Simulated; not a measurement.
**Single-point calculation, with input and output: PbSe**

System: PbSe (Fm-3m, 2 atoms in the cell).
Method: DFT, PBE, plane waves, PAW, no spin polarisation.

The structure was built on a prototype by a generator; it need not be a known phase. Figures and captions count atoms from 1; the log counts them from 0 in places.

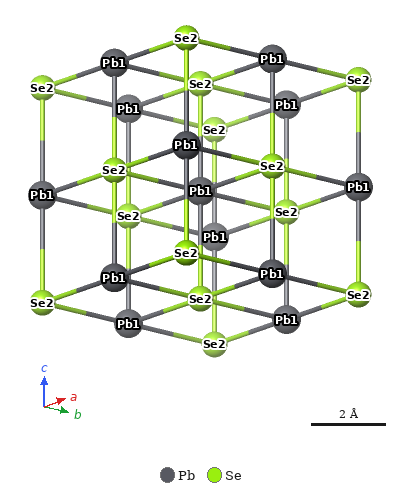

Fig. 1: The structure (ball-and-stick view of the cell 4 times as large as that of the calculation, set on its symmetry axes, seen at an oblique angle; atoms are numbered from 1 in the order of the input). An atom can appear more than once, as a periodic image. Near neighbours in the periodic cell (some may lie outside the picture): Pb has 6 Se at 3.06 Å; Se has 6 Pb at 3.06 Å.

Results in brief:

| quantity | value |
| --- | --- |
| outcome | converged |
| space group (tolerance 0.01 Å) | Fm-3m (225) |
| electrons treated | 30 |
| free energy | −17376.6072 eV |
| Fermi energy | 9.153 eV |
| pressure | 2.30 GPa |
| largest force (length of the vector) | under 0.001 eV/Å |
| hardware | 4 threads of Arm Neoverse V2, 24 GiB of memory available, shared host |
| wall time | 0.53 s (CPU time 1.6 s) |
| peak memory | 0.39 GiB |

Settings chosen away from the usual ones: basis.xc_grid = 4, basis.ecutrho_ratio = 4. Spin–orbit coupling is left out, which matters for Pb.

Input file:
```yaml
crystal:
  lattice:
    - [0.0, 3.0621516472, 3.0621516472]
    - [3.0621516472, 0.0, 3.0621516472]
    - [3.0621516472, 3.0621516472, 0.0]
  atoms:
    - { symbol: Pb, position: [0.5, 0.5, 0.5] }
    - { symbol: Se, position: [0.0, 0.0, 0.0] }
basis:
  ecutwfc: 420
  ecutrho_ratio: 4
  xc_grid: 4
kpoints:
  mp_grid: { grid: [6, 6, 6] }
hamiltonian:
  xc: pbe
scf:
  occupations: { method: gaussian, width: 0.05 }
output:
  forces: true
  stress: true
  write_density: true
  write_potential: true
  elf: true
  volumetric_format: npy
```

Run as:
```bash
dft run input.yaml --threads 4 --pin off --max-ram 8192MiB --backend cpu --events-out ev --progress --plain --runs-dir out
```

The program's output:
```
Engine: dft, aarch64-unknown-linux-gnu
Pseudopotentials: kind: paw
Pseudopotential: Pb, paw, valence charge 14, recommended cutoff 420 eV (normal), Pb.paw
Pseudopotential: Se, paw, valence charge 16, recommended cutoff 420 eV (normal), Se.paw
Functional definition: PBE
  parameter kappa = 0.804
  parameter beta = 0.06672455060314922
  exchange = pbe_x(kappa = kappa, mu = beta*pi^2/3)
  correlation = pbe_c(beta = beta)
Crystal: 2 atoms, lattice volume = 57.426 Å³
Basis set: ecut = 420 eV, 1139 PW (Γ), exchange–correlation on 120×120×120 points (64 copies of the dense FFT grid, shifted against one another)
Bands: 19, of which v1, the nominal top of the filled ones, is band 15 counted from 1 (14 counted from 0)
Symmetry: 48 space group operations
Space group: Fm-3m (ITA 225), of the structure as read, at distance tolerance 3.9e-5 Å
k-points: 16 of 216
Non-local potential: Pb, projectors of the file, l = 0: 2, l = 1: 2, l = 2: 2, l = 3: 2
Non-local potential: Se, projectors of the file, l = 0: 2, l = 1: 2, l = 2: 3, l = 3: 1
PAW form: soft (Blöchl's): semilocal exchange-correlation on the pseudo side does not see the compensation charge
PAW one-centre angular grid: Pb, 590 points (default); XC on 64 Gauss nodes
PAW one-centre angular grid: Se, 590 points (default); XC on 64 Gauss nodes
Initial density: superposition of atomic densities (neutral atoms: chi_scale 0, normalization atom), corrected by the library's trained network
Initial wavefunctions: pseudopotential atomic-orbital guess
Functional: x = pbe(κ = 0.804, μ = 0.2195149727645171), c = pbe(β = 0.06672455060314922)
SCF iter   1: F=—  HF=-17376.608167 eV  |F-HF|=—  |Δ(HF+E_count)|=         —  Δρ=5.15e-4  dr2=1.43e-4  ethr=1.77e-3  ⟨swp⟩=6.1  Hψ=1486  notcnv=0
preconditioner: auto → none  [insulator: Δε(μ)=0.293 eV  Ē_g=15.323 eV  σ=0.050 eV  W_gap=1.00  n_scr=14 (ndim 8)  ℏωp=21.9 eV  f_vac=0.020  D(μ)=0.00/eV (n_scr^D=0)  ε∞_Penn≈3.0]
SCF iter   2: F=—  HF=-17376.607205 eV  |F-HF|=—  |Δ(HF+E_count)|=   9.62e-4  Δρ=3.64e-4  dr2=4.31e-5  ethr=4.78e-7  ⟨swp⟩=2.4  Hψ=684  notcnv=0
SCF iter   3: F=—  HF=-17376.607207 eV  |F-HF|=—  |Δ(HF+E_count)|=   2.63e-6  Δρ=1.91e-4  dr2=9.47e-6  ethr=1.44e-7  ⟨swp⟩=2.9  Hψ=644  notcnv=0
SCF iter   4: F=—  HF=-17376.607226 eV  |F-HF|=—  |Δ(HF+E_count)|=   1.88e-5  Δρ=4.07e-5  dr2=1.11e-6  ethr=3.16e-8  ⟨swp⟩=2.0  Hψ=544  notcnv=0
SCF iter   5: F=—  HF=-17376.607226 eV  |F-HF|=—  |Δ(HF+E_count)|=   4.22e-7  Δρ=2.49e-5  dr2=4.05e-7  ethr=3.70e-9  ⟨swp⟩=2.0  Hψ=544  notcnv=0
SCF iter   6: F=-17376.607225 eV  HF=-17376.607225 eV  |F-HF|=7.27e-8  |Δ(HF+E_count)|=   1.94e-7  Δρ=9.93e-6  dr2=5.79e-8  ethr=3.33e-10  ⟨swp⟩=6.8  Hψ=1898  notcnv=0
SCF 1 converged in 6 iterations: F = -17376.607225 eV  dr2 = 5.79e-8
  greatest PAW one-centre occupation: 1.000 electrons in one spin orbital (limit 2), on the Se atom at site 1 (counted from 0), in its partial waves of l = 2
SCF converged after 6 iterations
Free energy (F): -17376.607225 eV
Harris-Foulkes:  -17376.607225 eV  (|F-HF|=7.27e-8)
Internal energy: -17376.607225 eV  (E = F + TS)
E sigma→0 (E₀):  -17376.607225 eV
Entropy (-TS):   -0.000000 eV (-0.000 meV/atom)
Fermi energy:    9.152978 eV
--- Per-component energies (eV) ---
  E_band       = -425.739647
  E_kinetic    = 406.206089
  E_local      = -3529.815924  (includes V_loc(G=0)·N_el)
  E_nonlocal   = -245.931972
  E_hartree    = 1643.661587
  E_xc         = -325.817078
  E_vxc        = -231.526786  (∫ρ·V_xc dr)
  E_paw        = -12314.679079  (= ΣΔE_a)
  E_vpaw       = -111.980323  (= ΣTr[D̂ρ^β])
  E_aug_tail   = -0.000500  (compensation charges beyond the density's cutoff)
  E_ewald      = -3010.230349
  E_smearing   = -0.000000  (= −TS)
  E_closure    = 0.000000  (closes the sum)
  Σ components = -17376.607225   (vs F -17376.607225, Δ=0.00e0)
--- Forces (eV/Å), atoms counted from 1 ---
  atom   1  Pb     0.00000000    -0.00000000     0.00000000
  atom   2  Se    -0.00000000     0.00000000    -0.00000000
  max |Σ_I F_I| component: 1.84e-28 eV/Å
--- Stress (GPa, compression-positive) ---
        2.302152      -0.000000       0.000000
       -0.000000       2.302152      -0.000000
       -0.000000       0.000000       2.302152
  P = ⅓ Tr σ = 2.3022 GPa (23.022 kbar)
--- Band table (eV; the first three rows and the last of 16) ---
  k-point 0: bands = ["-38.2170", "-38.2170", "-38.2147", "-38.2147", "-38.2147", "-7.8358", "-7.8358", "-7.8358", "-7.8319", "-7.8319", "-4.5820", "2.7058", "7.1282", "7.1282", "7.1282", "13.7140", "13.7140", "13.7140", "15.5295"]
  k-point 1: bands = ["-38.2170", "-38.2170", "-38.2147", "-38.2146", "-38.2146", "-7.8389", "-7.8389", "-7.8348", "-7.8268", "-7.8268", "-4.3758", "2.0508", "7.2008", "7.2008", "7.5788", "12.1368", "12.6658", "12.6658", "15.3310"]
  k-point 2: bands = ["-38.2170", "-38.2170", "-38.2146", "-38.2146", "-38.2146", "-7.8509", "-7.8509", "-7.8333", "-7.8106", "-7.8106", "-3.8649", "0.8482", "7.3968", "7.3968", "8.3342", "10.3499", "11.2886", "11.2886", "16.0958"]
  k-point 15: bands = ["-38.2170", "-38.2170", "-38.2147", "-38.2146", "-38.2145", "-7.9333", "-7.8388", "-7.8263", "-7.8076", "-7.7913", "-3.1334", "1.1404", "4.3867", "5.2364", "7.3733", "11.9589", "13.3837", "14.4887", "15.5564"]
```

File rho_z.tsv:
```
# z_ang	rho[e/angstrom^3]
# format = dft-planar-average/11
# lattice	0.000000000	3.062151647	3.062151647
# lattice	3.062151647	0.000000000	3.062151647
# lattice	3.062151647	3.062151647	0.000000000
# sites	2
# site	82	3.062151647	3.062151647	3.062151647
# site	34	0.000000000	0.000000000	0.000000000
0.000000	1.230516e0
0.144351	1.117437e0
0.288702	8.543015e-1
0.433054	5.858697e-1
0.577405	3.973671e-1
0.721756	2.927355e-1
0.866107	2.453264e-1
1.010458	2.332262e-1
1.154810	2.462279e-1
1.299161	2.832720e-1
1.443512	3.458294e-1
1.587863	4.302960e-1
1.732215	5.264733e-1
1.876566	6.189057e-1
2.020917	6.872885e-1
2.165268	7.126609e-1
2.309619	6.872885e-1
2.453971	6.189057e-1
2.598322	5.264733e-1
2.742673	4.302960e-1
2.887024	3.458294e-1
3.031375	2.832720e-1
3.175727	2.462279e-1
3.320078	2.332262e-1
3.464429	2.453264e-1
3.608780	2.927355e-1
3.753132	3.973671e-1
3.897483	5.858697e-1
4.041834	8.543015e-1
4.186185	1.117437e0
```

File v_z.tsv:
```
# z_ang	v_es[eV]	v_tot[eV]
# format = dft-planar-average/11
# xc	pbe
# density_cutoff_ev	1680
# datasets	Pb=:simpson_from_first_knot:soft	Se=:simpson_from_first_knot:soft
# lattice	0.000000000	3.062151647	3.062151647
# lattice	3.062151647	0.000000000	3.062151647
# lattice	3.062151647	3.062151647	0.000000000
# sites	2
# site	82	3.062151647	3.062151647	3.062151647
# site	34	0.000000000	0.000000000	0.000000000
0.000000	7.552959e0	-2.155333e0
0.144351	7.538247e0	-2.134109e0
0.288702	7.495030e0	-2.074768e0
0.433054	7.433035e0	-1.987209e0
0.577405	7.372364e0	-1.888682e0
0.721756	7.380412e0	-1.758930e0
0.866107	7.426381e0	-1.658251e0
1.010458	7.258473e0	-1.833420e0
1.154810	6.661202e0	-2.494427e0
1.299161	5.678448e0	-3.613527e0
1.443512	4.614767e0	-4.885175e0
1.587863	3.740972e0	-6.000598e0
1.732215	3.129624e0	-6.840341e0
1.876566	2.757364e0	-7.392508e0
2.020917	2.567994e0	-7.693536e0
2.165268	2.511760e0	-7.787119e0
2.309619	2.567994e0	-7.693536e0
2.453971	2.757364e0	-7.392508e0
2.598322	3.129624e0	-6.840341e0
2.742673	3.740972e0	-6.000598e0
2.887024	4.614767e0	-4.885175e0
3.031375	5.678448e0	-3.613527e0
3.175727	6.661202e0	-2.494427e0
3.320078	7.258473e0	-1.833420e0
3.464429	7.426381e0	-1.658251e0
3.608780	7.380412e0	-1.758930e0
3.753132	7.372364e0	-1.888682e0
3.897483	7.433035e0	-1.987209e0
4.041834	7.495030e0	-2.074768e0
4.186185	7.538247e0	-2.134109e0
```

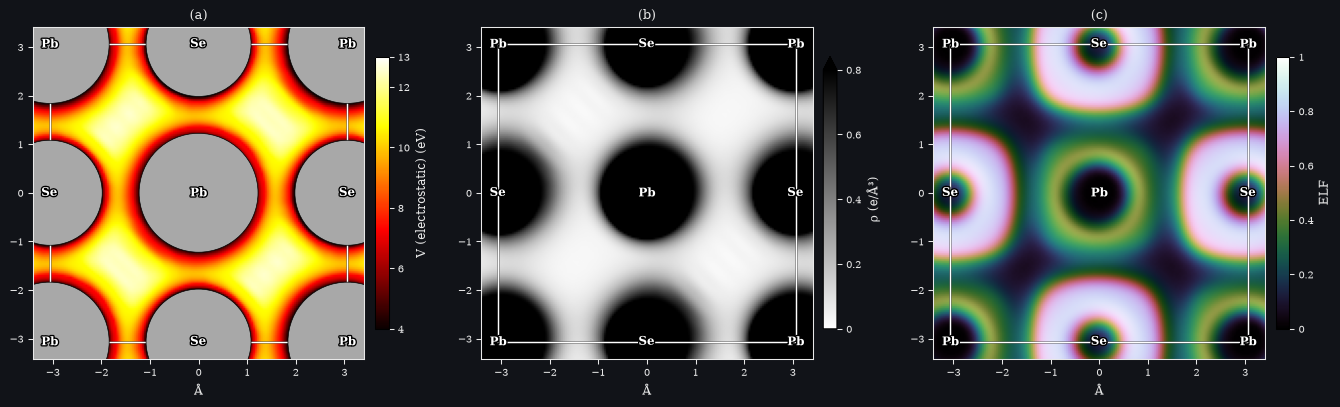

Fig. 2: (a) electrostatic potential energy of an electron; (b) valence charge density (pseudo); (c) electron localisation function on the (100) plane of the conventional cell. Grey discs, where drawn, cover atomic cores. Pb–Se (3.06 Å): ρ is about 0.21 e/Å³ halfway; the ELF peaks at about 0.80 in the valence shell of Se, 0.8 Å from its nucleus, and drops to about 0.25 between the two atoms. Away from the nuclei the density in this plane falls to 0.05 e/Å³ at its lowest. Outside the cores the potential energy rises away from the atoms and is highest about 2.0 Å from the nearest atoms; outside the discs it spans about 8 eV, and its zero is arbitrary. In a PAW calculation such maps are meaningful between the atoms, not at the nuclei.

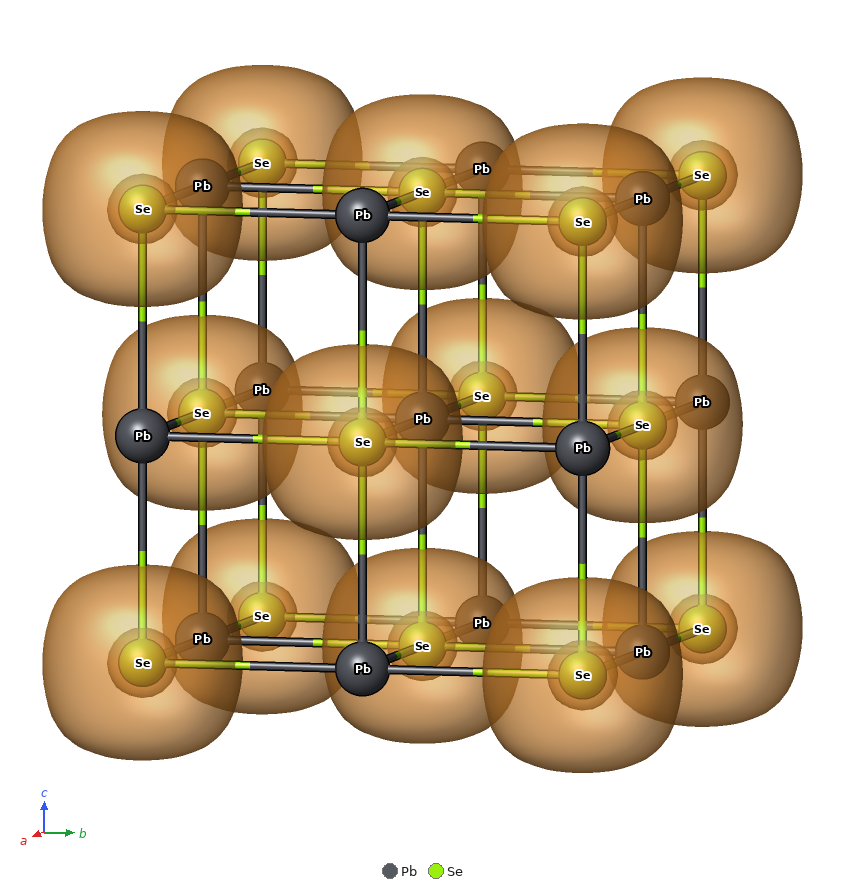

Fig. 3: Isosurface of the electron localisation function at 0.55 (orange), seen slightly off an axis. Only the valence region is drawn (cores and ρ < 0.01 e/Å³ removed). Sticks mark near contacts. The outline is the cell set on symmetry axes. Values along the shortest contacts: Pb–Se (3.06 Å): the ELF peaks at about 0.80 in the valence shell of Se, 0.8 Å from its nucleus, and drops to about 0.25 between the two atoms.
